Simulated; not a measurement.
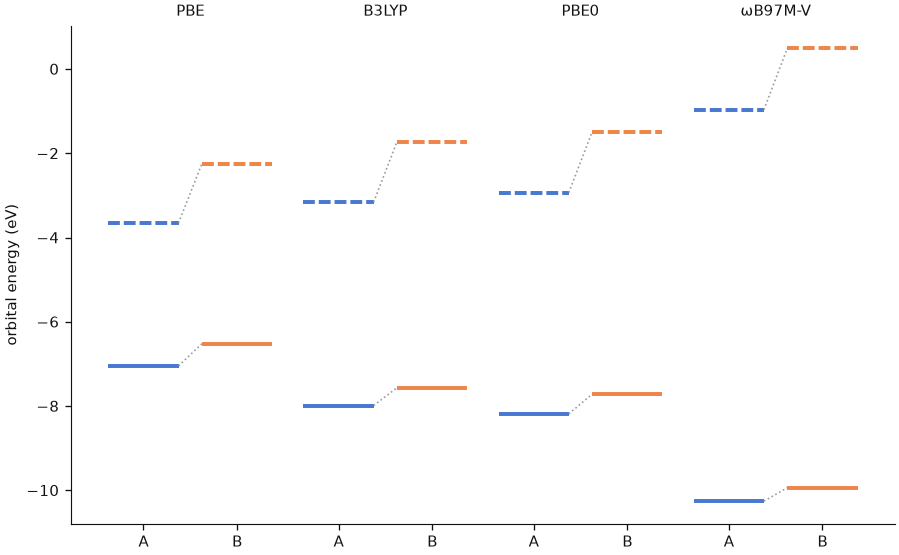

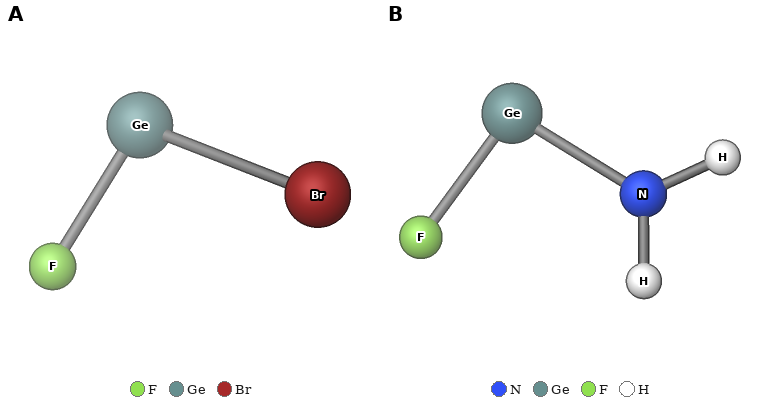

One change: A, GeBrF (SMILES [F][Ge][Br]), becomes B, GeNH₂F (SMILES [NH2][Ge][F]). Br on Ge is replaced by NH₂. HOMO (solid) and LUMO (dashed) computed in def2-TZVPP at PBE0-D4/def2-TZVP geometries, both minima by their frequencies, gas phase. Empty levels above zero depend strongly on the basis.

What does the change do to HOMO and LUMO?

Answer. PBE: the HOMO rises by 0.53 eV, the LUMO rises by 1.41 eV, and the separation goes from 3.39 to 4.28 eV. B3LYP: the HOMO rises by 0.43 eV, the LUMO rises by 1.44 eV, and the separation goes from 4.83 to 5.84 eV. PBE0: the HOMO rises by 0.47 eV, the LUMO rises by 1.45 eV, and the separation goes from 5.25 to 6.23 eV. ωB97M-V: the HOMO rises by 0.32 eV, the LUMO rises by 1.46 eV, and the separation goes from 9.29 to 10.43 eV.

Do the functionals agree on the effect?

Answer. They agree on the direction for both levels; the HOMO shift lies between 0.32 and 0.53 eV and the LUMO shift between 1.41 and 1.46 eV, while the separations themselves differ by up to 6.2 eV between functionals.
